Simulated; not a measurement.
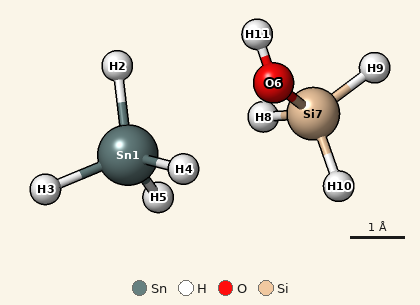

Figure 1. The starting structure (ball-and-stick view, seen at a tilt; atoms are numbered from 1 in the order of the input). Sticks mark near contacts. Bond lengths as drawn: H–O 0.96 Å, H–Si 1.48 to 1.49 Å, H–Sn 1.71 to 1.73 Å and O–Si 1.68 Å.

# Nudged elastic band, with input and output: SnSiH₈O (part 1 of 2)

The run: nudged elastic band of SnSiH₈O. Method and program: RKS B3LYP-D4/def2-SVP.

The run did not end well. It belongs to a series of runs on one base structure; here: band between the two ends.

Input:
```yaml
crystal:
  periodic: [false, false, false]
  atoms:
    - { symbol: Sn, position_ang: [0.458243, 0.09563, -0.129304] }
    - { symbol: H, position_ang: [0.396104, -0.254486, 1.552357] }
    - { symbol: H, position_ang: [2.11077, -0.000291, -0.618804] }
    - { symbol: H, position_ang: [-0.114723, 1.677203, -0.446977] }
    - { symbol: H, position_ang: [-0.426762, -1.076497, -1.016182] }
    - { symbol: O, position_ang: [-2.536302, 0.092456, 0.947699] }
    - { symbol: Si, position_ang: [-3.603808, -1.004046, 0.260575] }
    - { symbol: H, position_ang: [-3.049207, -2.390495, 0.25421] }
    - { symbol: H, position_ang: [-4.898318, -1.023233, 1.006174] }
    - { symbol: H, position_ang: [-3.826914, -0.538844, -1.131089] }
    - { symbol: H, position_ang: [-2.333582, -0.010198, 1.885539] }
basis:
  gaussian: { orbitals: def2-SVP }
hamiltonian:
  xc: b3lyp
  dispersion: d4
neb:
  order_check: false
  images: 9
  f_tol: 0.05
  max_iterations: 22
  final_atoms:
    - { symbol: Sn, position_ang: [-0.10263047, -0.08542887, -0.75170043] }
    - { symbol: H, position_ang: [-1.0984015, 0.73440102, 3.21365111] }
    - { symbol: H, position_ang: [1.20979113, -0.73385915, 0.13653377] }
    - { symbol: H, position_ang: [-0.05321554, 1.62327919, -0.8811728] }
    - { symbol: H, position_ang: [-0.31760018, -0.86046178, -2.27099281] }
    - { symbol: O, position_ang: [-1.71907283, -0.50673959, 0.35031812] }
    - { symbol: Si, position_ang: [-3.2414045, -1.10822297, 0.10385415] }
    - { symbol: H, position_ang: [-3.20173838, -2.4749592, -0.50811694] }
    - { symbol: H, position_ang: [-3.93919778, -1.19161622, 1.41909079] }
    - { symbol: H, position_ang: [-4.04284809, -0.23180697, -0.81025209] }
    - { symbol: H, position_ang: [-1.31818085, 0.40261353, 2.56298515] }
  initial_path:
    images:
      - { positions_ang: [[0.458243, 0.09563, -0.129304], [0.396104, -0.254486, 1.552357], [2.11077, -0.000291, -0.618804], [-0.114723, 1.677203, -0.446977], [-0.426762, -1.076497, -1.016182], [-2.536302, 0.092456, 0.947699], [-3.603808, -1.004046, 0.260575], [-3.049207, -2.390495, 0.25421], [-4.898318, -1.023233, 1.006174], [-3.826914, -0.538844, -1.131089], [-2.333582, -0.010198, 1.885539]] }
      - { positions_ang: [[0.36754333, 0.0740193, -0.10100268], [0.31305703, -0.19931041, 1.66224413], [2.01902235, -0.0063327, -0.60468256], [-0.25183404, 1.62219083, -0.47746177], [-0.50458222, -1.14860684, -0.92367217], [-2.45862632, 0.07606078, 0.89815432], [-3.56004652, -0.98402585, 0.21342125], [-3.01686988, -2.36038484, 0.1453567], [-4.81638981, -1.02014409, 0.99993215], [-3.83264048, -0.48303095, -1.14447747], [-2.08313242, -0.00323623, 1.8963861]] }
      - { positions_ang: [[0.27684366, 0.0524086, -0.07270136], [0.23001007, -0.14413482, 1.77213125], [1.92727469, -0.0123744, -0.59056111], [-0.38894508, 1.56717867, -0.50794654], [-0.58240245, -1.22071668, -0.83116234], [-2.38095065, 0.05966556, 0.84860963], [-3.51628505, -0.96400571, 0.1662675], [-2.98453277, -2.33027468, 0.03650341], [-4.73446162, -1.01705518, 0.9936903], [-3.83836696, -0.4272179, -1.15786595], [-1.83268284, 0.00372554, 1.90723321]] }
      - { positions_ang: [[0.18614399, 0.03079789, -0.04440003], [0.1469631, -0.08895923, 1.88201838], [1.83552704, -0.01841611, -0.57643967], [-0.52605613, 1.5121665, -0.53843131], [-0.66022267, -1.29282651, -0.73865251], [-2.30327497, 0.04327035, 0.79906495], [-3.47252357, -0.94398556, 0.11911375], [-2.95219565, -2.30016452, -0.07234989], [-4.65253344, -1.01396628, 0.98744845], [-3.84409344, -0.37140485, -1.17125442], [-1.58223327, 0.01068732, 1.91808031]] }
      - { positions_ang: [[0.09544431, 0.00918719, -0.01609871], [0.06391613, -0.03378364, 1.99190551], [1.74377939, -0.02445781, -0.56231823], [-0.66316717, 1.45715434, -0.56891608], [-0.73804289, -1.36493635, -0.64614268], [-2.22559929, 0.02687513, 0.74952026], [-3.42876209, -0.92396542, 0.07196], [-2.91985854, -2.27005436, -0.18120319], [-4.57060525, -1.01087737, 0.98120659], [-3.84981991, -0.3155918, -1.18464289], [-1.33178369, 0.01764909, 1.92892741]] }
      - { positions_ang: [[0.00474464, -0.01242351, 0.01220261], [-0.01913083, 0.02139195, 2.10179264], [1.65203174, -0.03049951, -0.54819679], [-0.80027821, 1.40214217, -0.59940085], [-0.81586312, -1.43704619, -0.55363285], [-2.14792362, 0.01047991, 0.69997558], [-3.38500061, -0.90394527, 0.02480625], [-2.88752142, -2.2399442, -0.29005649], [-4.48867706, -1.00778846, 0.97496474], [-3.85554639, -0.25977875, -1.19803137], [-1.08133411, 0.02461086, 1.93977451]] }
      - { positions_ang: [[-0.01673038, -0.02702458, -0.140578], [-0.23498497, 0.16399376, 2.32416433], [1.56358362, -0.17117144, -0.41125068], [-0.65086568, 1.44636958, -0.65575524], [-0.71621053, -1.32172931, -0.89710484], [-2.06215346, -0.09296399, 0.63004409], [-3.35628139, -0.94480081, 0.04061583], [-2.95036481, -2.2869472, -0.33366858], [-4.3787812, -1.04455401, 1.06378995], [-3.89300673, -0.25418439, -1.12047551], [-1.12870346, 0.10021139, 2.06441664]] }
      - { positions_ang: [[-0.0382054, -0.04162565, -0.29335861], [-0.4508391, 0.30659558, 2.54653603], [1.47513549, -0.31184336, -0.27430457], [-0.50145314, 1.49059698, -0.71210963], [-0.61655794, -1.20641243, -1.24057683], [-1.9763833, -0.19640789, 0.56011259], [-3.32756217, -0.98565635, 0.05642541], [-3.01320821, -2.3339502, -0.37728067], [-4.26888535, -1.08131956, 1.15261516], [-3.93046707, -0.24859004, -1.04291966], [-1.17607281, 0.17581193, 2.18905877]] }
      - { positions_ang: [[-0.05968042, -0.05622673, -0.44613922], [-0.66669323, 0.44919739, 2.76890772], [1.38668737, -0.45251529, -0.13735845], [-0.35204061, 1.53482438, -0.76846402], [-0.51690536, -1.09109554, -1.58404882], [-1.89061315, -0.29985179, 0.4901811], [-3.29884294, -1.02651189, 0.07223499], [-3.0760516, -2.3809532, -0.42089276], [-4.15898949, -1.11808511, 1.24144037], [-3.96792741, -0.24299568, -0.9653638], [-1.22344216, 0.25141246, 2.3137009]] }
      - { positions_ang: [[-0.08115544, -0.0708278, -0.59891983], [-0.88254737, 0.5917992, 2.99127942], [1.29823925, -0.59318722, -0.00041234], [-0.20262808, 1.57905179, -0.82481841], [-0.41725277, -0.97577866, -1.92752081], [-1.80484299, -0.40329569, 0.42024961], [-3.27012372, -1.06736743, 0.08804457], [-3.13889499, -2.4279562, -0.46450485], [-4.04909363, -1.15485067, 1.33026558], [-4.00538775, -0.23740133, -0.88780795], [-1.27081151, 0.327013, 2.43834303]] }
      - { positions_ang: [[-0.10263047, -0.08542887, -0.75170043], [-1.0984015, 0.73440102, 3.21365111], [1.20979113, -0.73385915, 0.13653377], [-0.05321554, 1.62327919, -0.8811728], [-0.31760018, -0.86046178, -2.27099281], [-1.71907283, -0.50673959, 0.35031812], [-3.2414045, -1.10822297, 0.10385415], [-3.20173838, -2.4749592, -0.50811694], [-3.93919778, -1.19161622, 1.41909079], [-4.04284809, -0.23180697, -0.81025209], [-1.31818085, 0.40261353, 2.56298515]] }
```

Hardware: 2 threads of Intel Xeon @ 2.50GHz (Skylake/Cascade Lake), 189 GiB of memory available, shared host.

Command:
```bash
dft run input.yaml --threads 2 --pin off --max-ram 3072MiB --backend cpu --events-out ev --progress --plain --runs-dir out
```

The program's output:
```
Engine: dft, x86_64-unknown-linux-gnu
Functional definition: B3LYP
  parameter a0 = 0.2
  parameter ax = 0.72
  parameter ac = 0.81
  exchange = (1 - a0 - ax)*slater_x + ax*b88_x + a0*exact_x
  correlation = (1 - ac)*vwn_rpa_c + ac*lyp_c
1121 factors; integrals over basis functions are off by at most 3.6e-4 eV
mean field evaluation 1: about -15880.6693 eV, gradient 4.8e1 eV
mean field evaluation 2: about -15871.7665 eV, gradient 8.4e1 eV
mean field evaluation 4: about -15884.7289 eV, gradient 1.2e0 eV
mean field evaluation 8: about -15884.7303 eV, gradient 8.0e-3 eV
mean field -15884.73028567 eV, -583.7530709416 hartree, gradient 4.5e-5 eV, S^2 0.000000; 0 other end points of the search recorded, 0 dependent functions left out
the calculation of the forces begins
reference -15884.73059674 eV, -583.7530823732 hartree; 26, 26 occupied and 72, 72 virtual orbitals, 1121 factors
1123 factors; integrals over basis functions are off by at most 3.3e-4 eV
mean field evaluation 16: about -15884.5184 eV, gradient 7.3e0 eV
mean field -15884.68477184 eV, -583.7513983392 hartree, gradient 2.5e-5 eV, S^2 0.000000; 0 other end points of the search recorded, 0 dependent functions left out
[... from here on the field's lines of each further geometry are left out, up to the last ...]
NEB iter   1: max|band force component| = 4.851e0 eV/Å  barrier→ = 3.2287 eV  barrier← = 3.2018 eV  Δτ_max = 0.2000 Å  (260 SCF iters)
NEB iter   2: max|band force component| = 2.609e0 eV/Å  barrier→ = 2.3060 eV  barrier← = 2.2791 eV  Δτ_max = 0.2000 Å  (240 SCF iters)
NEB iter   3: max|band force component| = 1.021e1 eV/Å  barrier→ = 1.6786 eV  barrier← = 1.6516 eV  Δτ_max = 0.1034 Å  (229 SCF iters)
NEB iter   4: max|band force component| = 1.107e0 eV/Å  barrier→ = 1.4378 eV  barrier← = 1.4109 eV  Δτ_max = 0.2000 Å  (211 SCF iters)
NEB iter   5: max|band force component| = 7.336e-1 eV/Å  barrier→ = 1.5672 eV  barrier← = 1.5403 eV  Δτ_max = 0.1997 Å  (216 SCF iters)
NEB iter   6: max|band force component| = 7.449e-1 eV/Å  barrier→ = 1.5496 eV  barrier← = 1.5226 eV  CI = image 4  Δτ_max = 0.1999 Å  (202 SCF iters)
NEB iter   7: max|band force component| = 5.051e-1 eV/Å  barrier→ = 1.5942 eV  barrier← = 1.5672 eV  CI = image 4  Δτ_max = 0.2000 Å  (214 SCF iters)
NEB iter   8: max|band force component| = 4.988e-1 eV/Å  barrier→ = 1.5049 eV  barrier← = 1.4779 eV  CI = image 4  Δτ_max = 0.1990 Å  (212 SCF iters)
NEB iter   9: max|band force component| = 3.218e-1 eV/Å  barrier→ = 1.5194 eV  barrier← = 1.4924 eV  CI = image 4  Δτ_max = 0.0657 Å  (214 SCF iters)
NEB iter  10: max|band force component| = 1.976e-1 eV/Å  barrier→ = 1.5108 eV  barrier← = 1.4839 eV  CI = image 4  Δτ_max = 0.0829 Å  (199 SCF iters)
NEB iter  11: max|band force component| = 1.925e-1 eV/Å  barrier→ = 1.5066 eV  barrier← = 1.4797 eV  CI = image 4  Δτ_max = 0.1002 Å  (197 SCF iters)
NEB iter  12: max|band force component| = 1.897e-1 eV/Å  barrier→ = 1.5027 eV  barrier← = 1.4758 eV  CI = image 4  Δτ_max = 0.2000 Å  (201 SCF iters)
NEB iter  13: max|band force component| = 1.533e0 eV/Å  barrier→ = 1.4981 eV  barrier← = 1.4711 eV  CI = image 4  Δτ_max = 0.1019 Å  (208 SCF iters)
NEB iter  14: max|band force component| = 2.691e-1 eV/Å  barrier→ = 1.4887 eV  barrier← = 1.4617 eV  CI = image 4  Δτ_max = 0.1313 Å  (201 SCF iters)
NEB iter  15: max|band force component| = 2.935e-1 eV/Å  barrier→ = 1.4777 eV  barrier← = 1.4508 eV  CI = image 4  Δτ_max = 0.0658 Å  (201 SCF iters)
NEB iter  16: max|band force component| = 2.551e-1 eV/Å  barrier→ = 1.4695 eV  barrier← = 1.4425 eV  CI = image 4  Δτ_max = 0.0658 Å  (198 SCF iters)
NEB iter  17: max|band force component| = 2.160e-1 eV/Å  barrier→ = 1.4630 eV  barrier← = 1.4361 eV  CI = image 4  Δτ_max = 0.0667 Å  (191 SCF iters)
NEB iter  18: max|band force component| = 3.438e-1 eV/Å  barrier→ = 1.4578 eV  barrier← = 1.4308 eV  CI = image 4  Δτ_max = 0.0330 Å  (198 SCF iters)
NEB iter  19: max|band force component| = 2.325e-1 eV/Å  barrier→ = 1.4551 eV  barrier← = 1.4281 eV  CI = image 4  Δτ_max = 0.0658 Å  (196 SCF iters)
NEB iter  20: max|band force component| = 2.020e-1 eV/Å  barrier→ = 1.4504 eV  barrier← = 1.4235 eV  CI = image 4  Δτ_max = 0.0659 Å  (195 SCF iters)
NEB iter  21: max|band force component| = 1.833e-1 eV/Å  barrier→ = 1.4461 eV  barrier← = 1.4192 eV  CI = image 4  Δτ_max = 0.0659 Å  (195 SCF iters)
the calculation of the forces begins
reference -15884.68029438 eV, -583.7512337953 hartree; 26, 26 occupied and 72, 72 virtual orbitals, 1124 factors
these checks for a lower state are left out or cut short: starts, cluster_reference, orbital_swaps, neighbouring_geometries, increment
1123 factors; integrals over basis functions are off by at most 3.3e-4 eV
mean field -15884.68670261 eV, -583.7514692935 hartree, gradient 9.9e-6 eV, S^2 0.000000; 0 other end points of the search recorded, 0 dependent functions left out
the calculation of the forces begins
reference -15884.68701998 eV, -583.7514809567 hartree; 26, 26 occupied and 72, 72 virtual orbitals, 1123 factors
NEB iter  22: max|band force component| = 1.525e-1 eV/Å  barrier→ = 1.4429 eV  barrier← = 1.4159 eV  CI = image 4  Δτ_max = 0.0658 Å  (192 SCF iters)
```

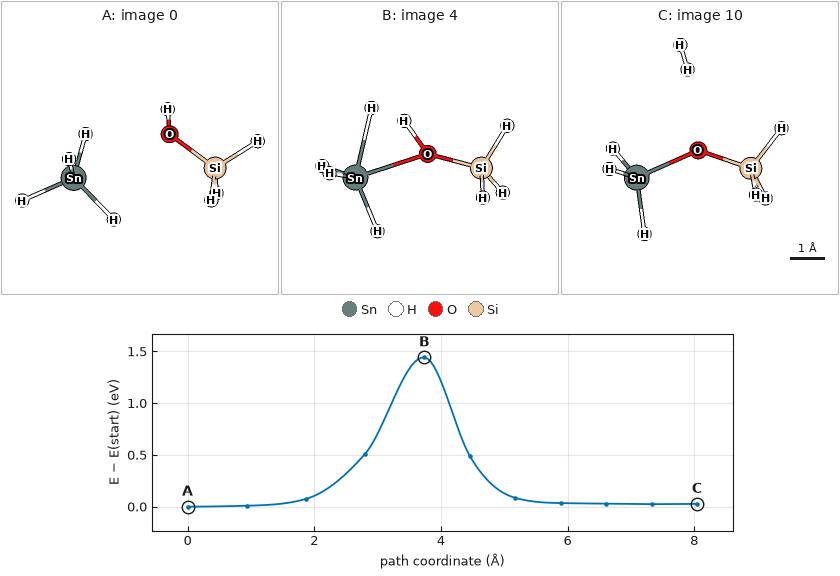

Figure 2. Images of the last band (counted from 0; ball-and-stick, seen on its broad side) above the energy along the path; the line is a cubic interpolation that uses the forces. The highest image is number 4, 1.443 eV above the start and 1.416 eV above the end (the climbing image); the end lies 0.027 eV above the start. The path is 8.04 Å long. The band had not converged after 22 iterations.

The B3LYP-D4/def2-SVP path search behind this (11 atoms in its input) lasted 27 min of wall time on 2 threads of Intel Xeon at 2.5 GHz (Skylake/Cascade Lake). The machine was shared with other jobs. The program was a development build.
